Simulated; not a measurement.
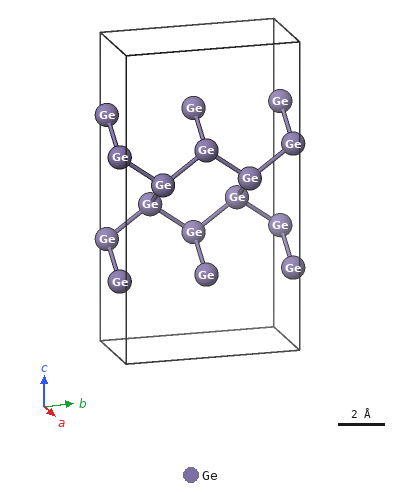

**Figure 1.** The structure as given in the input (ball-and-stick view of the 1 × 2 repeat of the cell, with the vacuum cut short, seen slightly off an axis).

**Single-point calculation of Ge**

System: Ge (slab, 6 atoms in the cell).
Method: DFT, LDA, all-electron PAW with datasets made for the crystal, scalar-relativistic, no spin polarisation.

It belongs to a series of runs on one base structure; here: crystal datasets.

Input:
```yaml
crystal:
  lattice:
    - [3.975143001, 0.0, 0.0]
    - [0.0, 3.975143001, 0.0]
    - [0.0, 0.0, 23.0271]
  atoms:
    - { symbol: Ge, position: [0.75, 0.0, 0.346592657] }
    - { symbol: Ge, position: [0.25, 0.0, 0.4076026683] }
    - { symbol: Ge, position: [0.25, 0.5, 0.4697601063] }
    - { symbol: Ge, position: [0.75, 0.5, 0.5302398936] }
    - { symbol: Ge, position: [0.75, 0.0, 0.5923973323] }
    - { symbol: Ge, position: [0.25, 0.0, 0.6534073426] }
kpoints:
  mp_grid: { grid: [7, 7, 1] }
scf:
  occupations: { method: fermi_dirac, width: 0.02 }
hamiltonian:
  xc: lda
  pseudopotentials: { kind: all_electron, datasets: crystal }
output:
  forces: true
  stress: true
  eigenvalues: true
efield:
  axis: 3
  amplitude: 0
  dipole_correction: true
```

Command:
```bash
dft run input.yaml --threads 2 --pin off --max-ram 4096MiB --backend cpu --events-out ev --progress --plain --runs-dir out
```

Log:
```
hamiltonian.pseudopotentials.datasets: crystal makes datasets for this crystal and solves the spheres of its atoms anew in each pass: cutoff 140.0 eV, the density's 980.0 eV; recipe 5ac4fdf12c8a.33, for an error of 0.50 meV an atom under PBE, 3.0 meV for the cell; an energy difference from a run of another recipe may be off by several times the error for the cell, under r2SCAN by more, where some 0.1 meV an atom stays at smaller errors; Ge in spheres of 1.212 Å, 4 of its electrons in bands, 10 on its site; only band paths and densities of states list, in semicore columns, the levels of the semicore shells that are solved separately: 3d of Ge
band count auto-derived: 25 (N_el = 24.0; filled up to band 12; 18 by the electrons, moments and atoms)
Engine: dft, aarch64-unknown-linux-gnu
Pseudopotentials: kind: all_electron
Pseudopotential: Ge, paw, valence charge 14, recommended cutoff 140 eV (normal), crystal/all_electron/lda/scalar/gaussian/Ge, Koelling and Harmon's equation, gaussian nucleus
Functional definition: SPW92
  exchange = slater_x
  correlation = pw_c
Crystal: 6 atoms, lattice volume = 363.869 Å³
Basis set: ecut = 140 eV, 1377 PW (Γ)
Bands: 25, of which v1, the nominal top of the filled ones, is band 12 counted from 1 (11 counted from 0)
Symmetry: 4 space group operations
k-points: 16 of 49
Non-local potential: Ge, projectors of the file, l = 0: 1, l = 1: 1
PAW form: soft (Blöchl's): semilocal exchange-correlation on the pseudo side does not see the compensation charge
PAW one-centre angular grid: Ge, 110 points (default); XC on its mesh's 1869 points in the sphere
Initial density: superposition of atomic densities (neutral atoms: chi_scale 0, normalization atom)
Initial wavefunctions: pseudopotential atomic-orbital guess
Functional: x = slater, c = lda
iter 1 solved again at ethr=1.72e-2 eV; its pass at ethr=1.00e-1 eV (dr2=4.12e0 eV) is discarded
SCF iter   1: F=—  HF=-342220.406541 eV  |F-HF|=—  |Δ(HF+E_count)|=         —  Δρ=2.04e-2  dr2=3.03e0  ethr=1.72e-2  p=-0.000 e·Å  D=-2.90e-13 V/Å  ΔV_dip=0.00 eV  dr2_dipole=1.82e-9  V_vac-E_F(+/−)=6.24/6.24 eV  ⟨swp⟩=5.1  Hψ=2708  notcnv=0
efield: sawtooth ramp at fractional position 0.9500 (placed from the atoms, in the widest stretch of the axis that holds none; the zero of the levels goes with the place), width 0.1000; the density the first Hamiltonian is built on has a dipole p = -0.000 e·Å; the dipole correction subtracts the counter field D = -2.90e-13 V/Å, which shifts the + side's vacuum level by +0.00 eV against the − side's; the planar-averaged density in the ramp window peaks in size at 8.2e-7 e/Å³
preconditioner: auto → LDOS  [insulator: Δε(μ)=0.095 eV  Ē_g=9.356 eV  σ=0.020 eV  W_gap=0.63  n_scr=32 (ndim 8)  ℏωp=9.5 eV  f_vac=0.500  D(μ)=1.90/eV (n_scr^D=6)  ε∞_Penn≈2.0  β→1.0]
iter 2 solved again at ethr=9.20e-4 eV; its pass at ethr=1.26e-2 eV (dr2=2.21e-1 eV) is discarded
SCF iter   2: F=—  HF=-342219.694341 eV  |F-HF|=—  |Δ(HF+E_count)|=   7.12e-1  Δρ=5.57e-3  dr2=2.24e-1  ethr=9.20e-4  p=-0.000 e·Å  D=-1.93e-5 V/Å  ΔV_dip=0.00 eV  dr2_dipole=6.06e-9  V_vac-E_F(+/−)=5.49/5.49 eV  ⟨swp⟩=4.2  Hψ=2176  notcnv=0  defer=11
SCF iter   3: F=—  HF=-342219.635649 eV  |F-HF|=—  |Δ(HF+E_count)|=   5.87e-2  Δρ=1.74e-3  dr2=1.81e-2  ethr=9.20e-4  p=-0.000 e·Å  D=-1.11e-5 V/Å  ΔV_dip=0.00 eV  dr2_dipole=3.84e-10  V_vac-E_F(+/−)=5.39/5.39 eV  ⟨swp⟩=4.1  Hψ=912  notcnv=0  defer=5
SCF iter   4: F=—  HF=-342219.638659 eV  |F-HF|=—  |Δ(HF+E_count)|=   3.01e-3  Δρ=5.26e-4  dr2=3.96e-3  ethr=7.54e-5  p=-0.000 e·Å  D=-7.50e-6 V/Å  ΔV_dip=0.00 eV  dr2_dipole=3.74e-10  V_vac-E_F(+/−)=5.29/5.29 eV  ⟨swp⟩=5.6  Hψ=1040  notcnv=0  defer=9
SCF iter   5: F=—  HF=-342219.637890 eV  |F-HF|=—  |Δ(HF+E_count)|=   7.70e-4  Δρ=1.74e-4  dr2=7.45e-4  ethr=1.65e-5  p=-0.000 e·Å  D=-4.11e-6 V/Å  ΔV_dip=0.00 eV  dr2_dipole=9.34e-11  V_vac-E_F(+/−)=5.22/5.22 eV  ⟨swp⟩=4.3  Hψ=1047  notcnv=0  defer=13
SCF iter   6: F=—  HF=-342219.637809 eV  |F-HF|=—  |Δ(HF+E_count)|=   8.10e-5  Δρ=8.19e-5  dr2=7.27e-5  ethr=3.11e-6  p=-0.000 e·Å  D=-1.81e-6 V/Å  ΔV_dip=0.00 eV  dr2_dipole=1.70e-11  V_vac-E_F(+/−)=5.16/5.16 eV  ⟨swp⟩=4.4  Hψ=754  notcnv=0  defer=6
SCF iter   7: F=—  HF=-342219.637793 eV  |F-HF|=—  |Δ(HF+E_count)|=   1.55e-5  Δρ=2.61e-5  dr2=3.31e-6  ethr=3.03e-7  p=-0.000 e·Å  D=-5.86e-7 V/Å  ΔV_dip=0.00 eV  dr2_dipole=1.42e-12  V_vac-E_F(+/−)=5.14/5.14 eV  ⟨swp⟩=3.4  Hψ=702  notcnv=0  defer=5
SCF iter   8: F=—  HF=-342219.637797 eV  |F-HF|=—  |Δ(HF+E_count)|=   3.63e-6  Δρ=6.55e-6  dr2=3.09e-7  ethr=1.38e-8  p=-0.000 e·Å  D=-2.00e-7 V/Å  ΔV_dip=0.00 eV  dr2_dipole=6.29e-15  V_vac-E_F(+/−)=5.14/5.14 eV  ⟨swp⟩=3.1  Hψ=649  notcnv=0  defer=4
SCF iter   9: F=-342219.637797 eV  HF=-342219.637797 eV  |F-HF|=1.02e-7  |Δ(HF+E_count)|=   2.45e-7  Δρ=2.23e-6  dr2=3.32e-8  ethr=1.29e-9  p=-0.000 e·Å  D=-9.53e-8 V/Å  ΔV_dip=0.00 eV  dr2_dipole=3.18e-14  V_vac-E_F(+/−)=5.14/5.14 eV  ⟨swp⟩=3.2  Hψ=672  notcnv=0  defer=3
SCF 1 converged in 9 iterations: F = -342219.637763 eV  dr2 = 3.32e-8
  Residual-converged pass: ⟨swp⟩=3.8  Hψ=828  notcnv=0  max |occ|·‖R‖ = 6.5e-6 eV (tolerance 6.7e-6 eV)  dr2=3.14e-8  dr2_onsite=8.95e-9  max |Δocc| = 3.0e-9
  greatest PAW one-centre occupation: 0.626 electrons in one spin orbital (limit 2), on the Ge atom at site 5 (counted from 0), in its partial waves of l = 0
```

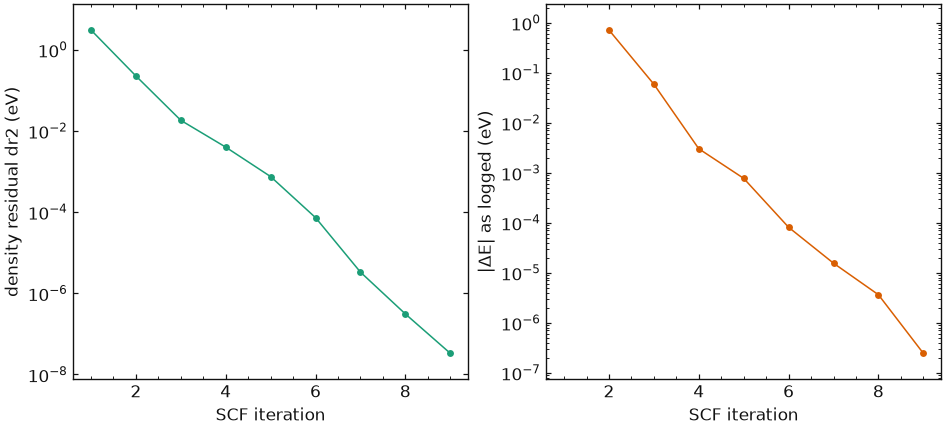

**Figure 2.** Convergence of the self-consistent field: density residual dr2 and size of the energy change against the SCF iteration. The residual falls at every step.

```
SCF converged after 9 iterations
Free energy (F): -342219.637763 eV
Harris-Foulkes:  -342219.637763 eV  (|F-HF|=1.02e-7)
Internal energy: -342219.631395 eV  (E = F + TS)
E sigma→0 (E₀):  -342219.634579 eV
Entropy (-TS):   -0.006368 eV (-1.061 meV/atom)
Past the cutoff: the bands carry plane waves up to 1.75 times it, of which those up to 1.5 times it add -0.000960 eV an atom, each by itself; the spheres take 0.000204 eV an atom off the energy for waves past 1.75 times it
By the cutoff:   a pressure is off by up to 0.005 GPa (1.2 times the spheres' own share and the shells' term, over an atom's volume, and 0.004 GPa: a bound that held against runs at twice the plane waves)
Past the cutoffs: a stress includes 0.0005 GPa for waves and charges beyond them, in addition to the slope of what the spheres take
In the spheres:  the bands' charges fall short by 2.2e-6 e at most (sound up to 1e-3), those of shells solved beside the bands by 4.0e-7 e (sound up to 5e-4)
Fermi energy:    0.214303 eV
Dipole field:    D = 0.000000 V/Å  (p = 0.000000 e·Å, saw-weighted, corrected)
Work function:   Φ+ = 5.1407 eV   Φ− = 5.1408 eV
Levels:          The Fermi level and band energies are counted from a zero that moves with the ramp; work functions are not
--- Per-component energies (eV) ---
  E_band       = -111.352247
  E_kinetic    = 254.146828
  E_local      = -71537.544981  (includes V_loc(G=0)·N_el)
  E_nonlocal   = 51.202460
  E_hartree    = 35157.395065
  E_xc         = -342.468258
  E_vxc        = -382.382205  (∫ρ·V_xc dr)
  E_paw        = -356150.394893  (= ΣΔE_a)
  E_vpaw       = -25703.434747  (= ΣTr[D̂ρ^β])
  E_efield     = 0.000000  (sawtooth field / dipole correction)
  E_vefield    = -0.000000  (∫n·V_field dr)
  E_ewald      = 23456.176816
  E_smearing   = -0.006368  (= −TS)
  E_closure    = 26891.855569  (closes the sum)
  Σ components = -342219.637763   (vs F -342219.637763, Δ=0.00e0)
  The terms above E_closure are by the made datasets' own strengths, without shells solved beside the bands.
--- Forces (eV/Å), atoms counted from 1 ---
  atom   1  Ge     0.00000000     0.00000000    -0.00430520
  atom   2  Ge     0.00000000     0.00000000     0.00251425
  atom   3  Ge     0.00000000     0.00000000    -0.00122116
  atom   4  Ge     0.00000000     0.00000000     0.00122131
  atom   5  Ge     0.00000000     0.00000000    -0.00251465
  atom   6  Ge     0.00000000     0.00000000     0.00430548
  max |Σ_I F_I| component: 2.73e-8 eV/Å
--- Stress (GPa, compression-positive) ---
        0.062376       0.000000       0.000000
        0.000000      -1.227954       0.000000
        0.000000       0.000000       0.009331
  P = ⅓ Tr σ = -0.3854 GPa (-3.854 kbar)
  It holds what live shells' own plane waves past their cutoff add
--- Band table (eV; the first three rows and the last of 16) ---
  k-point 0: bands = ["-11.8311", "-10.6745", "-9.0354", "-6.7892", "-4.2447", "-2.0160", "-1.9407", "-1.5907", "-0.9511", "-0.7154", "0.1654", "0.8132", "1.5423", "1.7140", "1.9124", "2.4500", "2.6483", "2.8452", "2.9997", "4.3014", "4.9844", "5.3064"]
  k-point 1: bands = ["-11.6713", "-10.5430", "-9.0426", "-6.7016", "-4.5446", "-2.6568", "-2.4141", "-1.8827", "-0.8658", "-0.4939", "0.1347", "0.2848", "1.5768", "1.6937", "1.8707", "2.5899", "2.7488", "3.2219", "4.0878", "4.4067", "5.0661", "5.4308"]
  k-point 2: bands = ["-11.2095", "-10.1956", "-9.1856", "-6.5196", "-5.3101", "-4.1124", "-2.6719", "-1.5094", "-0.7129", "-0.6576", "-0.3580", "-0.0146", "0.5789", "1.3933", "2.2217", "2.3894", "2.8563", "4.6732", "4.7493", "5.5401", "5.7529", "5.8180"]
  k-point 15: bands = ["-9.0782", "-8.5500", "-8.1144", "-7.6443", "-7.0071", "-6.9396", "-3.1182", "-3.0685", "-2.4459", "-2.3572", "-0.7326", "-0.4108", "-0.3401", "0.0906", "2.6414", "2.7184", "3.4123", "3.4876", "5.1852", "5.4401", "6.1715", "6.4920"]
```

Summary:

```json
{"quantity": "outcome", "value": "converged"}
{"quantity": "electrons in bands (core shells apart)", "value": "24"}
{"quantity": "free energy", "value": "−342219.6378 eV"}
{"quantity": "Fermi energy", "value": "0.214 eV"}
{"quantity": "largest force (length of the vector)", "value": "0.004 eV/Å"}
{"quantity": "hardware", "value": "2 threads of Arm Neoverse V1, 24 GiB of memory available, shared host"}
{"quantity": "wall time", "value": "13 s (CPU time 26 s)"}
{"quantity": "peak memory", "value": "0.74 GiB"}
```
